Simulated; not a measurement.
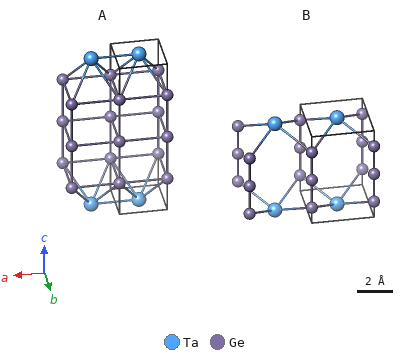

Two geometries of solid TaGe3 (a generated structure, set up in P4/mmm) (coarse preliminary run), drawn at one scale. One is the start of a relaxation, the other its converged end. The picture is a ball-and-stick view of the cell of the calculation, repeated 2 × 1 × 1 with one cell outlined, seen from a free direction.

Theory: DFT PBE, scalar-relativistic, plane waves, PAW. (plane-wave cutoff 420 eV; k-point mesh 6 × 6 × 4; occupations gaussian; smearing width 0.1 eV; no spin polarisation; cell and atoms relaxed; force threshold 0.04 eV/Å; at most 70 steps)

> Which one is relaxed?

Structure A is the relaxed one. The largest moves relative to the cell, 0.33 Å, are those of Ge atoms. Ta stays in place. The drawn cell changes as follows: a = b 3.654 → 2.808 Å (−23.2 %), c 5.832 → 9.839 Å (+68.7 %); the volume changes by −0.4 %. Among the contacts that change: Ge–Ge 2.098 → 4.198 Å, Ge–Ge 1.867 → 2.821 Å, Ta–Ta 3.654 → 2.808 Å, Ge–Ge 3.654 → 2.808 Å. Bonds break: Ge–Ge (2.10 → 4.20 Å). Bond angles that change, for instance: Ta–Ge–Ta 135.8° → 86.8°, Ta–Ge–Ge 112.1° → 136.6°, Ta–Ge–Ta 81.9° → 58.2°. The space group stays P4/mmm (No. 123). The energy falls by 8.802 eV per cell of the calculation in 19 accepted moves (23 points after the start). The largest force component goes from 6.6 to 0.002 eV/Å. The pressure goes from 38.89 to −0.04 GPa. The line search rejected the trial step at point 21 of the run. At 3 points the geometry stayed and the basis and grid were re-selected for the new cell (energy shift of 0.370 eV per cell of the calculation at most each time).

Run time: the PBE cell relaxation behind this (4 atoms in its input) took 64 s of wall time on one thread of Intel Xeon 6975P-C (Granite Rapids), with a peak memory of 0.46 GiB. Command: `dft run input.yaml --threads 1 --pin off --max-ram 2560MiB --backend cpu --events-out ev --progress --plain --runs-dir out`. The host was shared, so the time is rough. The program was a development build.
